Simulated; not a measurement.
# CoW2: from a guess to a relaxed structure, part 2 of 2

The task: take a trial cell of CoW2 to zero force and stress.

DFT PBE, scalar-relativistic, plane waves, PAW. The steps go on from the part before.

## Step 4: Relaxation on the finer mesh

The end of the coarse run is made exact in the group found at a tolerance of 0.06 Å and reduced to its primitive cell.

Input file input.yaml:

```yaml
crystal:
  lattice:
    - [2.761217488, 0.0, 0.0]
    - [-1.380608744, 2.3912844899, 0.0]
    - [0.0, 0.0, 13.2174916308]
  atoms:
    - { symbol: Co, position: [0.3333333333, 0.6666666667, 0.75], spin: 0.22 }
    - { symbol: Co, position: [0.6666666667, 0.3333333333, 0.25], spin: 0.22 }
    - { symbol: W, position: [0.3333333333, 0.6666666667, 0.0928564966] }
    - { symbol: W, position: [0.3333333333, 0.6666666667, 0.4071435034] }
    - { symbol: W, position: [0.6666666667, 0.3333333333, 0.5928564966] }
    - { symbol: W, position: [0.6666666667, 0.3333333333, 0.9071435034] }
basis:
  ecutwfc: 420
kpoints:
  mp_grid: { grid: [18, 18, 4] }
hamiltonian:
  xc: pbe
scf:
  occupations: { method: gaussian, width: 0.1 }
output:
  forces: true
  stress: true
  eigenvalues: true
  populations: true
  write_density: true
  write_potential: true
  elf: true
  volumetric_format: npy
magnetization:
  spin_polarized: true
relax:
  adjacent_minimum: "off"
  f_tol: 0.01
  max_steps: 80
  cell: { stress_tol: 0.05 }
```

The run is started by

```bash
dft run input.yaml --threads 1 --pin off --max-ram 2560MiB --backend cpu --events-out ev --progress --plain --runs-dir out
```

The program printed (excerpt; [...] marks lines left out):

```text
Warning: RAYON_NUM_THREADS=1 ignored (pool sized by the plan → 1); use --threads N
[...]
Pseudopotentials: kind: paw
Pseudopotential: Co, paw, valence charge 17, recommended cutoff 420 eV (normal), Co.paw
Pseudopotential: W, paw, valence charge 14, recommended cutoff 420 eV (normal), W.paw
Functional definition: PBE
[...]
Crystal: 6 atoms, lattice volume = 87.273 Å³
Basis set: ecut = 420 eV, 1707 PW (Γ), exchange–correlation on 40×40×180 points (8 copies of the dense FFT grid, shifted against one another)
Bands: 55, of which v1, the nominal top of the filled ones, is band 45 counted from 1 (44 counted from 0)
Symmetry: 24 space group operations
Space group: P63/mmc (ITA 194), of the structure as read, at distance tolerance 4.4e-5 Å
Magnetic group: BNS 194.263 (UNI 1493), of the structure as read, at distance tolerance 4.4e-5 Å
k-points: 111 of 1296
[...]
Starting moments: Σ|m| = 0.44 μB on 2 of 6 sites
[...]
  cell:  # Å, volume = 87.0601 Å³
    - [2.7522334934672563, 0.0, 0.0]
    - [-1.3761167467336282, 2.3835041224890365, 0.0]
    - [0.0, 0.0, 13.2714434179392]
  atoms:
    - { symbol: Co, position: [0.33333333333333337, 0.6666666666666667, 0.7500000000000001] }
    - { symbol: Co, position: [0.6666666666666667, 0.33333333333333337, 0.25] }
    - { symbol: W, position: [0.33333333333333337, 0.6666666666666667, 0.09309471790017972] }
    - { symbol: W, position: [0.33333333333333337, 0.6666666666666667, 0.4069052820998204] }
    - { symbol: W, position: [0.6666666666666667, 0.33333333333333337, 0.5930947179001796] }
    - { symbol: W, position: [0.6666666666666667, 0.33333333333333337, 0.9069052820998204] }
--- Löwdin populations: 6 sites ---
  site symbol       q [e]    m [muB]
     0     Co     16.7293     0.3646
     1     Co     16.7293     0.3646
     2      W     13.9216    -0.0283
     3      W     13.9216    -0.0283
     4      W     13.9216    -0.0283
     5      W     13.9216    -0.0283
  spilling = 0.009501 (of n_electrons = 90.000000)
```

Wall time 10 min (1 thread of Arm Neoverse V1, shared host); peak memory 0.93 GiB.

Relaxation path:

| step | energy from step 1 (eV/cell) | largest force component (eV/Å) | pressure (GPa) | volume (Å³) |
| --- | --- | --- | --- | --- |
| 1 | 0.0000 | 0.0989 | -0.78 | 87.27 |
| 2 | 0.0134 | 0.3797 | 0.16 | 87.08 |
| 3 | -0.0043 | 0.0159 | 0.04 | 87.04 |
| 4 | -0.0043 | 0.0045 | 0.03 | 87.05 |
| 5 | -0.0043 | 0.0002 | 0.00 | 87.06 |
| 6 | -0.0042 | 0.0002 | 0.00 | 87.06 |

Step 1 is the start. Step 6 repeats the geometry before it on a plane-wave basis chosen anew for that cell, so its energy need not be comparable with the rows above. Step 2 was tried and not accepted.

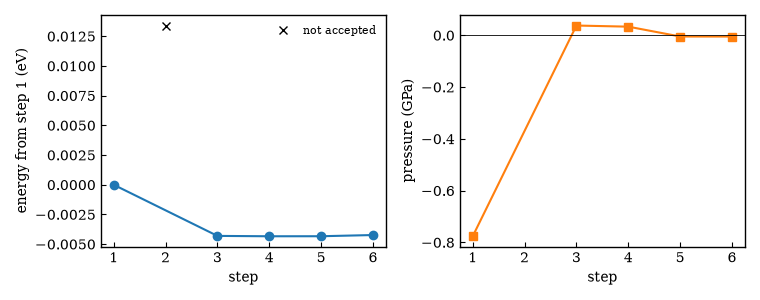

Energy and pressure along the relaxation.

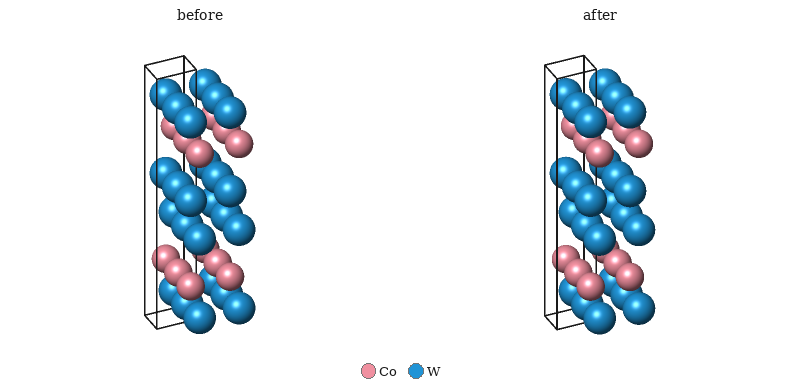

The structure before (left) and after (right) the relaxation, drawn at the same scale. The change is too small to see at this scale.

|  | before | after | change |
| --- | --- | --- | --- |
| a (Å) | 2.761 | 2.752 | -0.3 % |
| b (Å) | 2.761 | 2.752 | -0.3 % |
| c (Å) | 13.217 | 13.271 | +0.4 % |
| volume (Å³/atom) | 14.55 | 14.51 | -0.2 % |
| shortest distance (Å) | 2.618 | 2.619 | 0.0 % |
| space group (0.01 Å) | P6_3/mmc | P6_3/mmc | same |

The run keeps the 24 symmetry operations of the start, so it could not have lowered the symmetry.

By site:

```tsv
atom	moment in the atom's sphere (μB)	Löwdin electrons
Co1	0.37	16.73
Co2	0.37	16.73
W3	-0.02	13.92
W4	-0.02	13.92
W5	-0.02	13.92
W6	-0.02	13.92
```

The Löwdin counts miss 0.86 of the 90 electrons, which the atomic orbitals do not span, so they are no charges.

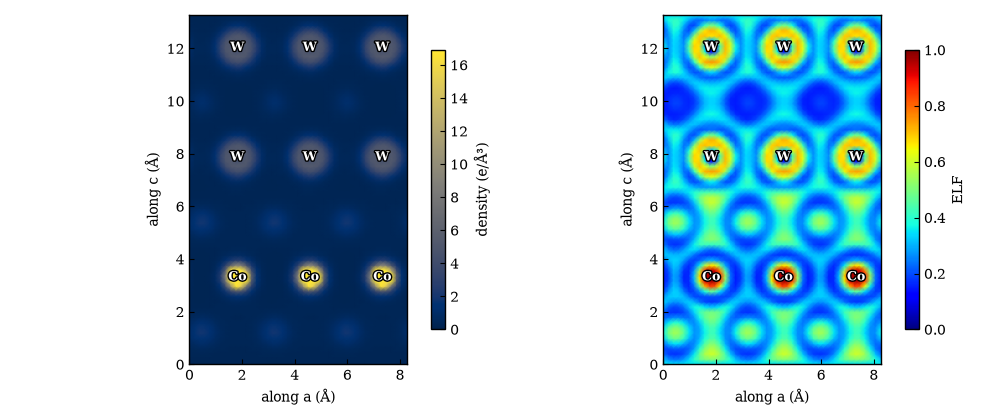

Density (left) and ELF (right) in a lattice plane of the grid's cell (edges 2.75 and 13.27 Å, at 0.333 of the third edge), which holds Co and W. Only atoms in the plane are labelled; the density scale stops at 16.91 e/Å³. Both are smooth fields of the valence electrons: close to the nuclei they are not physical.

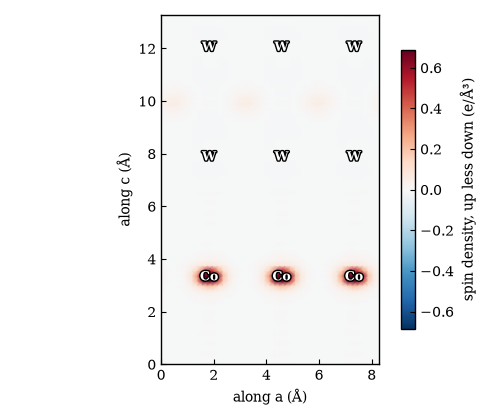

Spin density in a lattice plane of the grid's cell (edges 2.75 and 13.27 Å, at 0.333 of the third edge), which holds Co and W.

Outside the cores ELF peaks at 0.60 between the atoms, 1.6 Å from W.

## Step 5: Summary of results

What follows sums up all 2 parts. Changes of volume or cell count from the first structure of part 1.

```
                              quantity                                                                        value
symmetry at the end (tolerance 0.05 Å)                                               space group P6_3/mmc (No. 194)
                     conventional cell  a = 2.752 Å, b = 2.752 Å, c = 13.271 Å, α = 90.00°, β = 90.00°, γ = 120.00°
                                volume                                                                14.51 Å³/atom
              energy over the elements                                                                +0.30 eV/atom
                       gap on the mesh                                                                 none (metal)
                          total moment                                                                 0.58 μB/cell
```

**Reading.** The space group P6_3/mmc (No. 194) is kept, and the volume per atom shrinks by 3.5 % from the first guess. The formation energy is positive, so the separate elements lie lower. No finished test with a distortion of lower symmetry is shown, so the end may be a saddle point. Spin-orbit coupling is left out for W. Other magnetic orders were not searched.
